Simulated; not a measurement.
**Bands, cutoff and cost in G0W0 for Zn5CdTe6 (zincblende [001] superlattice)**

How do accuracy and time trade against each other in G0W0 on Zn5CdTe6 (zincblende [001] superlattice)?

Method: G0W0 on PBEsol, plane waves, PAW; PAW set soft_1.

## Step 1: The starting structure

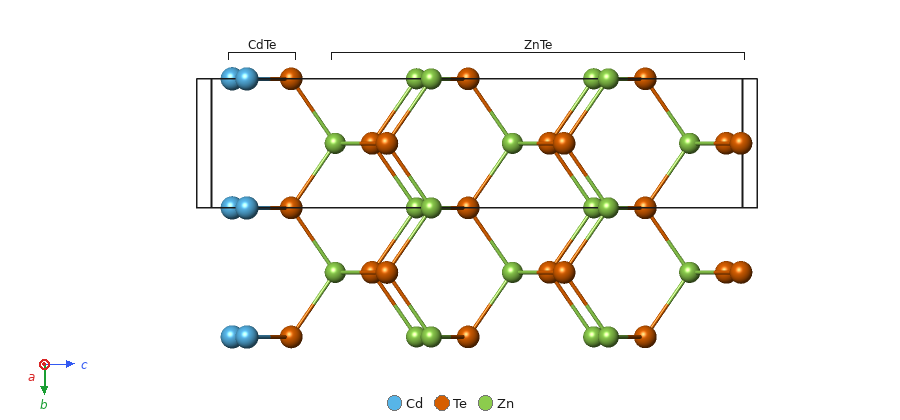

The cell as given, from the side, with the c axis across the page (cadmium blue, tellurium orange, zinc green). 1×2×1 cells are drawn. Some periodic images of atoms are drawn too.

The cell holds 12 atoms: 1 Cd, 6 Te and 5 Zn. Cell: a = 4.334 Å, b = 4.335 Å, c = 18.452 Å, α = 90.0°, β = 90.0°, γ = 90.0°. It derives from CdTe. Regions: CdTe, 2 atoms (1 Cd and 1 Te); ZnTe, 10 atoms (5 Zn and 5 Te). The structure's axis is c.

The structure was relaxed with PBEsol. The runs that relaxed it are not among those shown. Spin-orbit coupling is left out unless a step names it.

## Step 2: 365 empty bands, screening to 60 eV

G0W0 replaces the xc potential by the self-energy, built once from these orbitals. Only a window of levels is corrected, while the sums run over the empty bands that the input names. This step takes PAW set soft_1 files.

Input file input.yaml:

```yaml
crystal:
  lattice:
    - [4.3341888923, 0.0, 0.0]
    - [0.0, 4.3351536061, 0.0]
    - [0.0, 0.0, 18.4523581631]
  atoms:
    - { symbol: Cd, position: [0.0, 0.0, 0.0486715629] }
    - { symbol: Te, position: [0.5, 0.0, 0.1433137041] }
    - { symbol: Zn, position: [0.5, 0.5, 0.2239572239] }
    - { symbol: Te, position: [0.0, 0.5, 0.3052203983] }
    - { symbol: Zn, position: [0.0, 0.0, 0.3864153076] }
    - { symbol: Te, position: [0.5, 0.0, 0.4676057987] }
    - { symbol: Zn, position: [0.5, 0.5, 0.5487605101] }
    - { symbol: Te, position: [0.0, 0.5, 0.6299276784] }
    - { symbol: Zn, position: [0.0, 0.0, 0.7110717688] }
    - { symbol: Te, position: [0.5, 0.0, 0.7922500557] }
    - { symbol: Zn, position: [0.5, 0.5, 0.8734602643] }
    - { symbol: Te, position: [0.0, 0.5, 0.9540919865] }
kpoints:
  mp_grid: { grid: [4, 4, 2] }
hamiltonian:
  xc: pbesol
  pseudopotentials: { kind: paw, paw: { folder: soft_1 }, xc_functional: pbe }
scf:
  occupations: { method: fixed }
gw:
  n_empty_bands: 365
  ecut_chi: 60
  qp_bands: [v4, c4]
  qp_kpoints: band_edges
  screening: { model: contour_deformation }
```

Launch:

```
$ dft run input.yaml --threads 2 --pin off --max-ram 73728MiB --backend cuda --events-out ev --progress --plain --runs-dir out --devices 1 --max-vram 13GiB
```

Numbers of over 12 decimals in the logs are rounded to 6 here.

Output:

```text
GPUs: using 1 of 1 available (devices: 1).
Engine: dft, x86_64-unknown-linux-gnu
Pseudopotentials: kind: paw
Pseudopotential: Cd, paw, valence charge 20, recommended cutoff 420 eV (normal), soft_1/Cd.paw
Pseudopotential: Te, paw, valence charge 16, recommended cutoff 420 eV (normal), soft_1/Te.paw
Pseudopotential: Zn, paw, valence charge 12, recommended cutoff 420 eV (normal), soft_1/Zn.paw
Functional definition: PBEsol
  exchange = pbesol_x
  correlation = pbesol_c
device memory: the entry about to start is reckoned to put 3.7 GiB on a device that reports 53.9 GiB free (of which the cap on the GPU budget leaves the run 13.0 GiB)
GPU FFT provider: cuFFT
GPU libraries: cuBLAS 13.8.2, cuFFT 12.4.0, cuSOLVER 12.3.4
Crystal: 12 atoms, lattice volume = 346.708 Å³
Basis set: ecut = 420 eV, 6765 PW (Γ)
Bands: 106, of which v1, the nominal top of the filled ones, is band 88 counted from 1 (87 counted from 0)
Symmetry: 4 space group operations
Space group: Pmm2 (ITA 25), of the structure as read, at distance tolerance 7.0e-5 Å
k-points: 18 of 32
Non-local potential: Cd, projectors of the file, l = 0: 3, l = 1: 2, l = 2: 2, l = 3: 1
Non-local potential: Te, projectors of the file, l = 0: 2, l = 1: 2, l = 2: 2, l = 3: 1
Non-local potential: Zn, projectors of the file, l = 0: 2, l = 1: 2, l = 2: 3, l = 3: 1
PAW form: soft (Blöchl's): semilocal exchange-correlation on the pseudo side does not see the compensation charge
PAW frozen core: Cd, regenerated for the run's functional, and the local potential with it (the file was generated under x = pbe(κ = 0.804, μ = 0.219515), c = pbe(β = 0.066725))
PAW frozen core: Te, regenerated for the run's functional, and the local potential with it (the file was generated under x = pbe(κ = 0.804, μ = 0.219515), c = pbe(β = 0.066725))
PAW frozen core: Zn, regenerated for the run's functional, and the local potential with it (the file was generated under x = pbe(κ = 0.804, μ = 0.219515), c = pbe(β = 0.066725))
PAW one-centre angular grid: Cd, 590 points (default); XC on 64 Gauss nodes
PAW one-centre angular grid: Te, 590 points (default); XC on 64 Gauss nodes
PAW one-centre angular grid: Zn, 590 points (default); XC on 64 Gauss nodes
Initial density: superposition of atomic densities (chi_scale 0.1, normalization cell, long waves kept (reshape's long-wave potential 0.34 eV rms))
Initial wavefunctions: pseudopotential atomic-orbital guess
GPU buffer pool allocated for 112500 grid points (all kernels)
GPU transforms: local potential and band sums: pruned to the plane-wave sphere, on 30×30×125
Functional: x = pbesol(κ = 0.804, μ = 0.123457), c = pbesol(β = 0.046)
SCF iter   1: F=—  HF=-66003.154417 eV  |F-HF|=—  |Δ(HF+E_count)|=         —  Δρ=2.47e-2  dr2=2.03e0  ethr=3.10e-3  ⟨swp⟩=4.9  Hψ=6669  notcnv=0  defer=272
preconditioner: auto → Resta (q_TF=auto, 2.437 Å⁻¹)  ε∞=4.8  [insulator: Δε(μ)=0.893 eV  Ē_g=10.571 eV  n_scr=86 (ndim 8)  ℏωp=20.7 eV  f_vac=0.064  ε∞_Penn≈4.8]
SCF iter   2: F=—  HF=-66002.844218 eV  |F-HF|=—  |Δ(HF+E_count)|=   3.10e-1  Δρ=1.18e-2  dr2=3.72e-1  ethr=1.15e-3  ⟨swp⟩=2.3  Hψ=3123  notcnv=0  defer=274
SCF iter   3: F=—  HF=-66002.839699 eV  |F-HF|=—  |Δ(HF+E_count)|=   4.52e-3  Δρ=5.90e-3  dr2=7.86e-2  ethr=2.11e-4  ⟨swp⟩=2.0  Hψ=2686  notcnv=0  defer=279
SCF iter   4: F=—  HF=-66002.830542 eV  |F-HF|=—  |Δ(HF+E_count)|=   9.16e-3  Δρ=3.15e-3  dr2=2.35e-2  ethr=4.47e-5  ⟨swp⟩=2.2  Hψ=2762  notcnv=0  defer=284
SCF iter   5: F=—  HF=-66002.825555 eV  |F-HF|=—  |Δ(HF+E_count)|=   4.99e-3  Δρ=6.20e-4  dr2=1.90e-3  ethr=1.33e-5  ⟨swp⟩=2.2  Hψ=2791  notcnv=0  defer=285
SCF iter   6: F=—  HF=-66002.826860 eV  |F-HF|=—  |Δ(HF+E_count)|=   1.30e-3  Δρ=2.42e-4  dr2=3.23e-4  ethr=1.08e-6  ⟨swp⟩=2.0  Hψ=2712  notcnv=0  defer=287
SCF iter   7: F=—  HF=-66002.827251 eV  |F-HF|=—  |Δ(HF+E_count)|=   3.91e-4  Δρ=1.19e-4  dr2=5.74e-5  ethr=1.84e-7  ⟨swp⟩=2.0  Hψ=3280  notcnv=0  defer=275
SCF iter   8: F=—  HF=-66002.827288 eV  |F-HF|=—  |Δ(HF+E_count)|=   3.66e-5  Δρ=3.66e-5  dr2=3.51e-6  ethr=3.26e-8  ⟨swp⟩=2.0  Hψ=3287  notcnv=0  defer=215
SCF iter   9: F=—  HF=-66002.827289 eV  |F-HF|=—  |Δ(HF+E_count)|=   1.79e-6  Δρ=2.12e-5  dr2=9.10e-7  ethr=1.99e-9  ⟨swp⟩=2.0  Hψ=3287  notcnv=0  defer=215
SCF iter  10: F=—  HF=-66002.827290 eV  |F-HF|=—  |Δ(HF+E_count)|=   5.93e-7  Δρ=1.02e-5  dr2=1.92e-7  ethr=5.17e-10  ⟨swp⟩=2.0  Hψ=2672  notcnv=0  defer=216
SCF iter  11: F=-66002.827290 eV  HF=-66002.827290 eV  |F-HF|=1.87e-8  |Δ(HF+E_count)|=   5.11e-8  Δρ=4.01e-6  dr2=3.72e-8  ethr=5.68e-11  ⟨swp⟩=14.8  Hψ=9521  notcnv=0
SCF 1 converged in 11 iterations: F = -66002.827290 eV  dr2 = 3.72e-8
  greatest PAW one-centre occupation: 1.000 electrons in one spin orbital (limit 2), on the Cd atom at site 0 (counted from 0), in its partial waves of l = 0
device memory: the entry about to start is reckoned to put 4.2 GiB (of the 4.5 GiB reckoned in all, the device holds 0.2 GiB already) on a device that reports 53.2 GiB free (of which the cap on the GPU budget leaves the run 12.8 GiB)
NSCF: frozen V_eff on 18 k-points
the band table was solved once the SCF had ended and its energy, with any forces and stress, was formed, with the checks that follow a solve (8415 applications of the Hamiltonian). They found nothing against the state; the energy, forces and stress were not computed again (output.eigenvalues in the input reference)
device memory: the entry about to start is reckoned to put 5.5 GiB on a device that reports 53.4 GiB free (of which the cap on the GPU budget leaves the run 13.0 GiB)
NSCF: frozen V_eff on 18 k-points
G₀W₀ screening: q 1/18
[... further progress lines ...]
SCF converged after 11 iterations
Free energy (F): -66002.827290 eV
Harris-Foulkes:  -66002.827290 eV  (|F-HF|=1.87e-8)
Internal energy: -66002.827290 eV  (E = F + TS)
E sigma→0 (E₀):  -66002.827290 eV
Fermi energy:    7.169331 eV
--- Per-component energies (eV) ---
  E_band       = -2138.658664
  E_kinetic    = 2215.489888
  E_local      = -25361.606963  (includes V_loc(G=0)·N_el)
  E_nonlocal   = 4642.895337
  E_hartree    = 11239.151375
  E_xc         = -1269.666680
  E_vxc        = -1059.575849  (∫ρ·V_xc dr)
  E_paw        = -40903.320741  (= ΣΔE_a)
  E_vpaw       = -5054.169351  (= ΣTr[D̂ρ^β])
  E_aug_tail   = -0.000394  (compensation charges beyond the density's cutoff)
  E_ewald      = -16572.346719
  E_core_change = 6.577607  (= ΣΔE_core)
  E_smearing   = -0.000000  (= −TS)
  E_closure    = 0.000000  (closes the sum)
  Σ components = -66002.827290   (vs F -66002.827290, Δ=0.00e0)
--- Band table (eV; the first three rows and the last of 18) ---
  k-point 0: bands = [... 84 lower, 6.5009, 7.1133, 7.1678, 7.1693, 8.2336, 9.2488, 9.3095, 9.4922, ... 14 higher]
  k-point 1: bands = [... 84 lower, 6.8824, 6.8834, 6.9944, 6.9966, 8.9919, 9.0401, 9.2291, 9.3011, ... 14 higher]
  k-point 2: bands = [... 84 lower, 6.5155, 6.5360, 6.5822, 6.9677, 9.1934, 9.2808, 9.6598, 9.7330, ... 14 higher]
  k-point 17: bands = [... 84 lower, 4.8258, 4.8505, 4.8889, 4.8903, 9.6454, 9.7899, 9.8004, 9.8016, ... 14 higher]
--- G₀W₀: contour deformation, 7 samples at zero and on the imaginary axis and 1 off it, 32 q-points, 365 empty bands' worth ---
  eigenvalues of the whole cell's RPA ε∞ on this k-mesh (on a slab, of 1 + 4πα/V) = 10.4160, 12.7052, 12.7119; static W/v taken at q = 0 is 0.074794
  gw.qp_kpoints: band_edges: 12 of 18 stored k-points solved, in 1 pass; an edge of the gap read off the rows below is read off those points alone
    valence top: of the k-points left out ik 8 came nearest to being solved in a further pass, in band 88 (counted from 1, as in the quasiparticle table): it holds the edge there only if its correction is more favourable than any solved in that band by at least 0.819 eV; those differ by 0.119 eV
    conduction bottom: of the k-points left out ik 15 came nearest to being solved in a further pass, in band 90 (counted from 1, as in the quasiparticle table): it holds the edge there only if its correction is more favourable than any solved in that band by at least 1.056 eV; those differ by 0.478 eV
    ik  band        ε_KS         Σx   Σc(E_QP)       V_xc       Z   E_QP_lin       E_QP  E_QP is
     0    85      6.5009   -17.7755     1.8940   -15.5695  0.7618     6.1865     6.1889  root
     0    86      7.1133   -18.5355     1.4725   -16.8243  0.7724     6.8737     6.8747  root
     0    87      7.1678   -18.8156     1.7500   -16.8072  0.7692     6.9080     6.9093  root
     0    88      7.1693   -18.8144     1.7499   -16.8062  0.7692     6.9097     6.9111  root
     0    89      8.2336   -10.2293    -3.3639   -14.3667  0.7883     9.0237     9.0071  root
     0    90      9.2488    -8.2136    -3.4807   -12.1130  0.7797     9.6717     9.6676  root
     0    91      9.3095    -7.2990    -3.4982   -11.1317  0.7834     9.6464     9.6439  root
     0    92      9.4922    -7.3535    -3.5226   -11.2300  0.7835     9.8489     9.8460  root
     1    85      6.8824   -18.5731     1.8161   -16.4595  0.7666     6.5830     6.5849  root
     1    86      6.8834   -18.5750     1.8161   -16.4615  0.7666     6.5841     6.5861  root
     1    87      6.9944   -18.3266     1.7635   -16.3031  0.7672     6.7329     6.7344  root
     1    88      6.9966   -18.3244     1.7634   -16.3011  0.7672     6.7352     6.7367  root
     1    89      8.9919   -11.0984    -3.1135   -14.8428  0.7800     9.6330     9.6229  root
     1    90      9.0401   -10.7118    -3.3014   -14.7112  0.7799     9.7515     9.7380  root
     1    91      9.2291    -8.2045    -3.4609   -12.0831  0.7804     9.6509     9.6468  root
     1    92      9.3011    -7.4786    -3.4793   -11.3059  0.7836     9.6518     9.6491  root
     2    85      6.5155   -17.8215     1.7085   -15.8280  0.7660     6.2287     6.2305  root
     2    86      6.5360   -17.8929     1.9054   -15.6834  0.7624     6.2297     6.2319  root
     2    87      6.5822   -17.7727     1.6846   -15.8117  0.7665     6.3041     6.3058  root
     2    88      6.9677   -18.4166     1.8013   -16.3537  0.7669     6.7047     6.7062  root
     2    89      9.1934    -9.1085    -3.4968   -13.2295  0.7815     9.8276     9.8176  root
     2    90      9.2808    -9.1164    -3.5415   -13.2980  0.7808     9.9317     9.9209  root
     2    91      9.6598    -8.5898    -3.6242   -12.7541  0.7773    10.2077    10.1999  root
     2    92      9.7330    -8.9096    -3.6474   -13.1391  0.7761    10.3247    10.3150  root
[...]
17    85      4.8258   -16.0314     2.2922   -13.3634  0.7366     4.4450     4.4500  root
    17    86      4.8505   -16.2496     2.2729   -13.5833  0.7421     4.4522     4.4571  root
    17    87      4.8889   -15.7175     2.1702   -13.1864  0.7433     4.5240     4.5281  root
    17    88      4.8903   -15.7152     2.1695   -13.1849  0.7433     4.5255     4.5296  root
    17    89      9.6454    -8.7746    -3.5005   -12.7447  0.7799    10.1205    10.1151  root
    17    90      9.7899    -8.5706    -3.5111   -12.5449  0.7785    10.2583    10.2530  root
    17    91      9.8004    -6.6938    -3.4708   -10.4159  0.7880    10.0531    10.0517  root
    17    92      9.8016    -6.6928    -3.4710   -10.4150  0.7880    10.0542    10.0528  root
```

Elapsed: 2.1 min, on 1 × NVIDIA H100 80GB HBM3 (shared by 6 runs) with 2 threads of AMD EPYC 7R13 (Zen 3), shared host; peak memory 2.6 GiB; 3.1 min of CPU time.

Numbers from this step:

| Property | Result |
| --- | --- |
| bands summed | 453 |
| RPA ε∞ on this mesh (eigenvalues) | 10.42, 12.71, 12.71 |
| plane waves in the screening matrix | 347 |
| q-points in the mesh | 32 |
| G0W0 gap on the mesh | 2.096 eV |
| k of the valence top | 0, 0, 0 |
| k of the conduction bottom | 0, 0, 0 |
| starting gap on the mesh | 1.064 eV |
| Z at the valence top | 0.7692 |
| Z at the conduction bottom | 0.7883 |
| least direct G0W0 gap on the computed points | 2.096 eV |

The gap on the mesh goes from 1.06 eV to 2.10 eV, a correction of +1.03 eV. Between the two edge states, bare exchange in place of the xc potential would open the gap by 6.15 eV, and correlation takes back 5.11 eV.

## Step 3: 1446 empty bands, screening to 150 eV

Bands and screening cutoff are moved together, since each hides the error of the other.

Changes to input.yaml since step 2:

```diff
@@ -26,4 +26,4 @@
 gw:
-  n_empty_bands: 365
-  ecut_chi: 60
+  n_empty_bands: 1446
+  ecut_chi: 150.0
   qp_bands: [v4, c4]
```

Output:

```text
GPUs: using 1 of 1 available (devices: 1).
[...]
GPU FFT provider: cuFFT
GPU libraries: cuBLAS 13.8.2, cuFFT 12.4.0, cuSOLVER 12.3.4
Crystal: 12 atoms, lattice volume = 346.708 Å³
Basis set: ecut = 420 eV, 6765 PW (Γ)
Bands: 106, of which v1, the nominal top of the filled ones, is band 88 counted from 1 (87 counted from 0)
[... 1 set-up line as in the run before ...]
[...]
k-points: 18 of 32
[...]
GPU buffer pool allocated for 112500 grid points (all kernels)
[...]
SCF iter   1: F=—  HF=-66003.154417 eV  |F-HF|=—  |Δ(HF+E_count)|=         —  Δρ=2.47e-2  dr2=2.03e0  ethr=3.10e-3  ⟨swp⟩=4.9  Hψ=6669  notcnv=0  defer=272
[...]
SCF iter  11: F=-66002.827290 eV  HF=-66002.827290 eV  |F-HF|=1.87e-8  |Δ(HF+E_count)|=   5.11e-8  Δρ=4.01e-6  dr2=3.72e-8  ethr=5.68e-11  ⟨swp⟩=14.8  Hψ=9521  notcnv=0
SCF 1 converged in 11 iterations: F = -66002.827290 eV  dr2 = 3.72e-8
[...]
NSCF: frozen V_eff on 18 k-points
[...]
G₀W₀ screening: q 1/18
[... further progress lines ...]
SCF converged after 11 iterations
Free energy (F): -66002.827290 eV
[...]
Internal energy: -66002.827290 eV  (E = F + TS)
E sigma→0 (E₀):  -66002.827290 eV
Fermi energy:    7.169331 eV
[...]
--- Band table (eV; the first three rows and the last of 18) ---
  k-point 0: bands = [... 84 lower, 6.5009, 7.1133, 7.1678, 7.1693, 8.2336, 9.2488, 9.3095, 9.4922, ... 14 higher]
  k-point 1: bands = [... 84 lower, 6.8824, 6.8834, 6.9944, 6.9966, 8.9919, 9.0401, 9.2291, 9.3011, ... 14 higher]
  k-point 2: bands = [... 84 lower, 6.5155, 6.5360, 6.5822, 6.9677, 9.1934, 9.2808, 9.6598, 9.7330, ... 14 higher]
  k-point 17: bands = [... 84 lower, 4.8258, 4.8505, 4.8889, 4.8903, 9.6454, 9.7899, 9.8004, 9.8016, ... 14 higher]
[...]
0    85      6.5009   -17.7755     1.5708   -15.5695  0.7589     5.8535     5.8657  root
     0    86      7.1133   -18.5355     1.1281   -16.8243  0.7688     6.5224     6.5303  root
     0    87      7.1678   -18.8156     1.3970   -16.8072  0.7657     6.5467     6.5564  root
     0    88      7.1693   -18.8144     1.3968   -16.8062  0.7657     6.5484     6.5580  root
     0    89      8.2336   -10.2293    -3.7889   -14.3667  0.7867     8.5843     8.5821  root
     0    90      9.2488    -8.2136    -3.7089   -12.1130  0.7784     9.4401     9.4394  root
     0    91      9.3095    -7.2990    -3.6978   -11.1317  0.7824     9.4447     9.4443  root
     0    92      9.4922    -7.3535    -3.7344   -11.2300  0.7825     9.6346     9.6342  root
[...]
17    89      9.6454    -8.7746    -3.7792   -12.7447  0.7780     9.8371     9.8364  root
    17    90      9.7899    -8.5706    -3.7639   -12.5449  0.7770    10.0013    10.0003  root
    17    91      9.8004    -6.6938    -3.6531   -10.4159  0.7870     9.8695     9.8694  root
    17    92      9.8016    -6.6928    -3.6532   -10.4150  0.7870     9.8707     9.8706  root
```

Run time: 7.5 min. Hardware: 1 × NVIDIA H100 80GB HBM3 (shared by 6 runs) with 2 threads; peak memory 10 GiB.

Numbers from this step:

| Quantity | Value |
| --- | --- |
| bands summed | 1534 |
| RPA ε∞ on this mesh (eigenvalues) | 10.43, 12.72, 12.72 |
| plane waves in the screening matrix | 1457 |
| q-points in the mesh | 32 |
| G0W0 gap on the mesh | 2.024 eV |
| k of the valence top | 0, 0, 0 |
| k of the conduction bottom | 0, 0, 0 |
| starting gap on the mesh | 1.064 eV |
| Z at the valence top | 0.7657 |
| Z at the conduction bottom | 0.7867 |
| least direct G0W0 gap on the computed points | 2.024 eV |

Against the run with 4×4×2 mesh, 365 empty bands, screening to 60 eV, PAW set soft_1 files, the gap moves by −0.07 eV.

## Step 4: Side by side

Times are wall times on 1 × NVIDIA H100 80GB HBM3 (shared by 6 runs) with 2 threads of AMD EPYC 7R13 (Zen 3), shared host, good to a factor of about two.

```csv
mesh,files,frequency,bands summed,cutoff (eV),start (eV),G0W0 (eV),time,host memory (GiB)
4×4×2,PAW set soft_1,contour deformation,453,60,1.064,2.096,2.1 min,2.6
4×4×2,PAW set soft_1,contour deformation,1534,150,1.064,2.024,7.5 min,10
```

How the two edges are built up, in eV (the quasiparticle level is the starting level plus Σx plus Σc less Vxc):

```csv
run,edge,start,Σx,Σc,Vxc,Z,QP
453 bands,valence top,7.17,-18.81,1.75,-16.81,0.77,6.91
453 bands,conduction bottom,8.23,-10.23,-3.36,-14.37,0.79,9.01
1534 bands,valence top,7.17,-18.81,1.40,-16.81,0.77,6.56
1534 bands,conduction bottom,8.23,-10.23,-3.79,-14.37,0.79,8.58
```

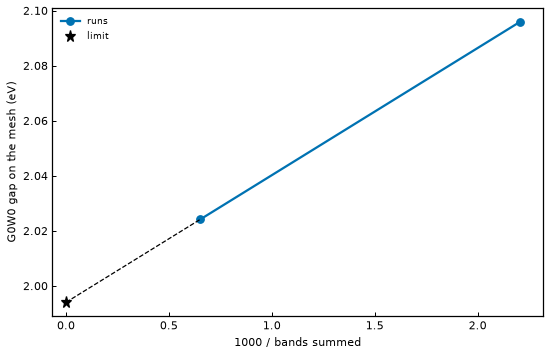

The gap against one over the number of bands; the dashed line carries the two highest rungs to the limit.

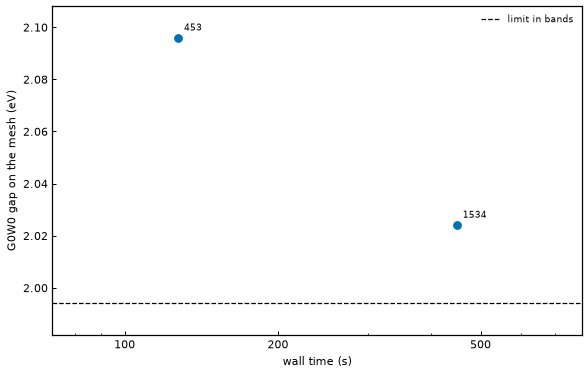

Result against wall time.

## Step 5: What came out

```yaml
453_bands_60_ev: 2.096 eV
1534_bands_150_ev: 2.024 eV
estimated_limit_in_bands_and_cutoff: 1.99 eV
mesh_and_start: 4×4×2, PBEsol
```

In words: A line in one over the bands through the two rungs gives 1.99 eV, −0.03 eV from the top rung; with two points alone it is an unchecked estimate. The rungs stand 0.10 eV (453 bands) and 0.03 eV (1534 bands) from it. From 453 to 1534 bands the gap moves by −0.07 eV while the time grows 3.5-fold. Σc changes by −0.35 eV at the valence top and −0.42 eV at the conduction bottom, so the levels themselves move more than the gap between them. The many-body steps are scalar-relativistic: spin-orbit coupling is not in them.

[Paths, hosts, dates, memory and timing lines, banners, echoed tables and standing remarks are left out of the program output.]

[Logs are printed without paths, hosts, clocks, repeated set-up lines and the standing remarks that a program may print on its own settings, such as how far it seeks lower states.]

[Runs of the session that timed out or met a known fault of the program may be left out.]

[Cells called generated may have been cut or substituted from an entry of the Crystallography Open Database or the Materials Project.]

[Hosts, paths, dates, database ids (printed as entryN), source tags and the programs' standing remarks are cut or masked in the printed files.]
